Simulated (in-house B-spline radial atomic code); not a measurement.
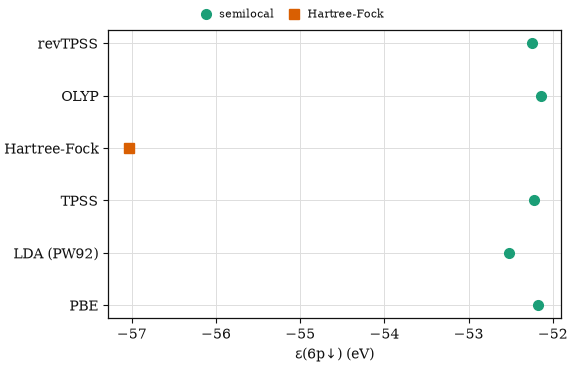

The actinium ion Ac⁴⁺ in the configuration [Xe] 4f14 5d10 6s2 6p5 (high spin). All runs are scalar-relativistic, spin-polarised and spherical, computed with an in-house B-spline radial code (spin-free X2C). Hartree-Fock is the average over the configuration. The plot shows the eigenvalue (eV) of the 6p down orbital by 6 methods.

Rank the methods.

The deepest is Hartree-Fock (−57.04) and the shallowest OLYP (−52.15), a spread of 4.89 eV. In order (eV): Hartree-Fock (−57.04), LDA (PW92) (−52.52), revTPSS (−52.25), TPSS (−52.22), PBE (−52.17), OLYP (−52.15). On the whole, exact exchange removes self-interaction and deepens occupied levels.

Cost: 6 timed runs behind this took 0.26 to 0.63 s of wall time each (median 0.42 s), on one thread (processor not recorded).
